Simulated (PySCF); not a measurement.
## Electronic structure of C$_{5}$H$_{2}$N$_{2}$O$_{2}$Se in real space

```xyz
12

N     1.1605    2.9399    0.9148
C     1.0463    1.8731    0.5110
C     0.9246    0.5675    0.0078
C     2.0021   -0.1760   -0.5566
N     1.7632   -1.3710   -0.9911
Se    0.0630   -1.8427   -0.7753
C    -0.2445   -0.1692   -0.0130
O    -1.4408    0.2646    0.4581
C    -2.4747   -0.5611    0.3670
O    -2.4316   -1.6630   -0.1036
H     3.0018    0.2217   -0.6317
H    -3.3687   -0.0846    0.7867
```

Geometry: GFN2-xTB.

Method: PySCF 2.14.0, wB97X-D/def2-SVPD, SCF density, gas phase.

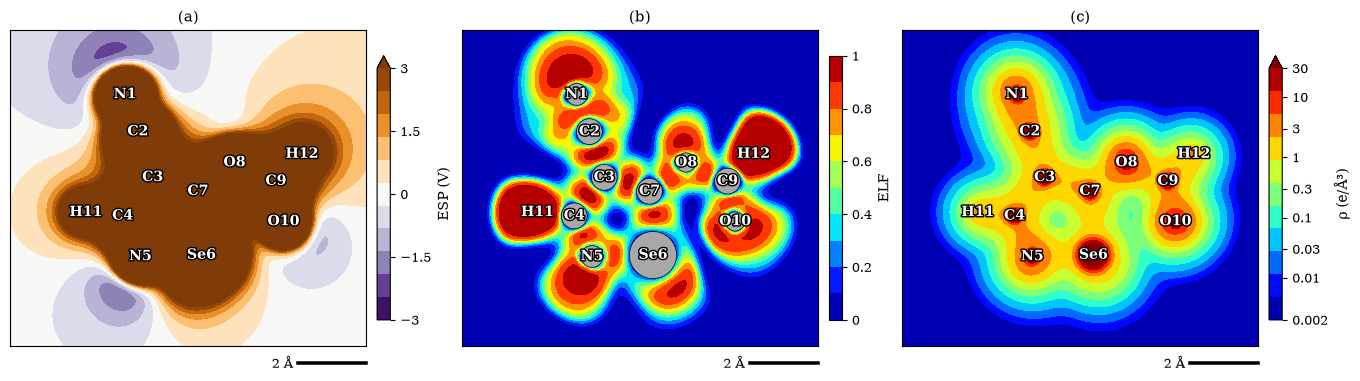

Figure 1. (a) molecular electrostatic potential; (b) ELF; (c) electron density on the molecular plane. Grey discs cover the atomic cores in the ELF map.

**Interpret the plot.**

The section cuts through N, C, Se, O and H sites.
C–N (1.15 Å): ρ is about 3.6 e/Å³ halfway; the ELF peaks at about 0.90 between the atoms; a multiple bond.
C–O (1.20 Å): the density is about 3.4 e/Å³ at the midpoint; the ELF peaks at about 0.85 between the atoms (a short, multiple covalent bond).
C–C (1.38 Å): ρ at the midpoint is about 2.1 e/Å³; the ELF peaks at about 0.95 between the atoms; localised, covalent bonding.
Se–N (1.78 Å): ρ is about 1.3 e/Å³ halfway; the ELF peaks at about 0.85 between the atoms: a covalent bond.
C–Se (1.86 Å): ρ at the midpoint is about 1.2 e/Å³; the ELF peaks at about 0.90 between the atoms; localised, covalent bonding.
The ELF also peaks beside Se6, N5, O10, O8 and N1, away from the bonds: lone-pair regions.
In this plane, outside the dense part of the molecule, the potential is most negative (−2.1 V) near N1.

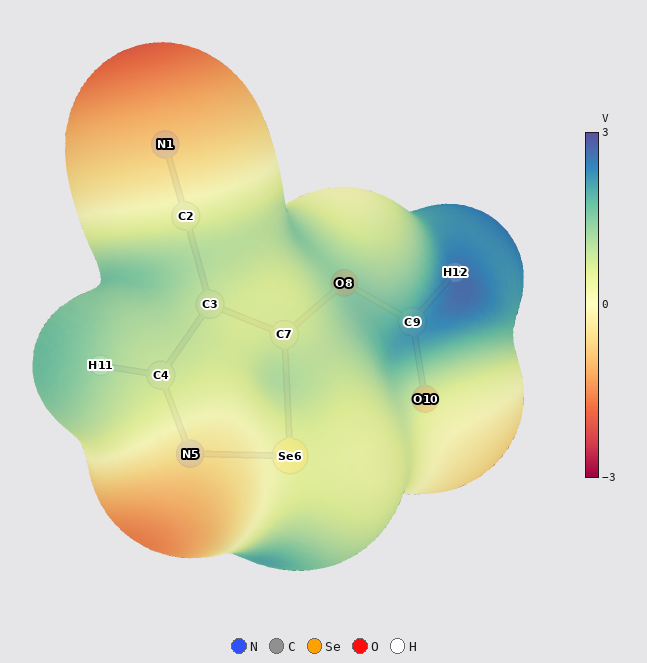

Figure 2. The electrostatic potential painted on the density surface at 0.004 e/bohr³, seen at a tilt; the colour scale runs from red (negative) to blue (positive).

**Which sites attract a positive test charge, and which a negative one?**

A positive charge is drawn to the negative regions and a negative charge to the positive ones. The most negative region (about −1.9 V) lies over N1, the most positive (about +2.7 V) over C9 and H12. N1 is a likely acceptor of a hydrogen bond.

**How polar is the molecule by this calculation?**

Its dipole moment is 3.13 D.

Time and hardware: the TDDFT wB97X-D/def2-SVPD run behind this (12 atoms in its input) needed 85 s on one thread of Intel Xeon Platinum 8488C, with a peak memory of 1.1 GiB. The host was shared with other jobs, which can slow a run.
